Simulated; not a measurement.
# Layer-resolved density of states of Sc/Au(100)

The density of states of Sc/Au(100), projected onto the atoms of each layer (PBE, 5 × 5 k-points in the plane). Symbols along the top name the layers, the dashed line is the Fermi level. The brightest or darkest 1 % of values share one colour.

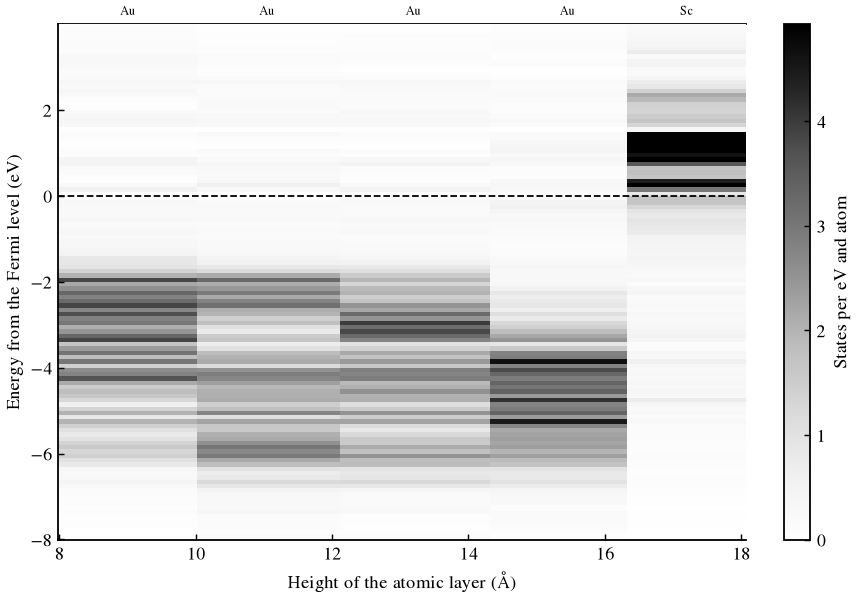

Within 1 eV of the Fermi level the Sc layer at 17.2 Å has the most states, 2.14 per eV and atom, and the Au layers at 11.0 and 13.2 Å the fewest, 0.25. There is one Sc atom to 16.6 Å² of surface. Sc sits on the upper face alone, in hollows; whether it would rather sit elsewhere isn't told here. The lower face is bare. Spin–orbit coupling is left out.

Values given without a source come from calculations.

Measured cost: 5.9 min on 4 threads of Arm Neoverse V1, shared host (relaxation of atoms and DOS, PBE, ScAu8, 18 atoms, k-mesh 5×5×1, cutoff 420 eV).
